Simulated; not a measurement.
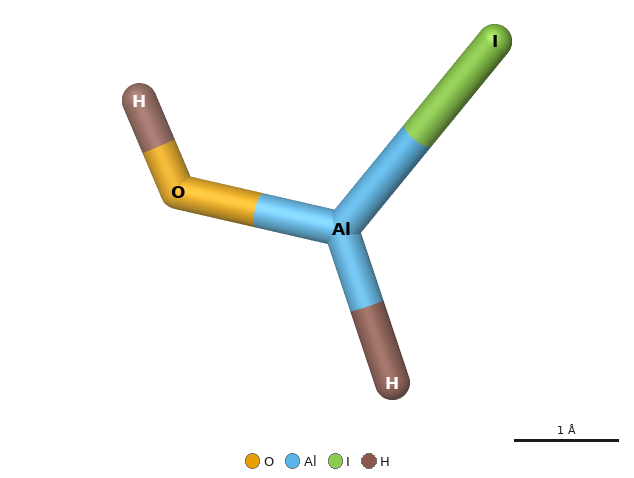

The structure as it stands in the input.

Input file:

```yaml
crystal:
  periodic: [false, false, false]
  atoms:
    - {symbol: O, position_ang: [-1.247387, -0.307230, -0.359290]}
    - {symbol: Al, position_ang: [0.184433, 0.427000, 0.141887]}
    - {symbol: I, position_ang: [2.260525, -0.911400, 0.260774]}
    - {symbol: H, position_ang: [-1.314554, -1.228292, -0.607082]}
    - {symbol: H, position_ang: [0.166783, 1.946220, 0.522311]}
basis:
  gaussian: {orbitals: def2-SVP}
hamiltonian: {xc: {name: r2SCAN}}
correlation: {method: rpa}
md: {timestep: 2 fs, n_steps: 30, ensemble: nvt_nose_hoover, temperature: 1000, initial_velocities: maxwell_boltzmann, seed: 33}
```

Command:

```sh
dft run in.yaml --threads 2 --pin off --events-out ev --progress --plain --max-ram 4352MiB
```

Output:

```
Error: forces are implemented only for Hartree–Fock and Kohn–Sham states of molecules, for MP2, coupled cluster and FCI on these and for active spaces without a correction or with SC-NEVPT2: ask for no forces
```

The program refused the input.

The calculation behind this (5 atoms in its input) lasted 0.05 s of wall time on 2 threads of Intel Xeon Platinum 8375C. The host was shared, so the time is rough. The program was a development build.
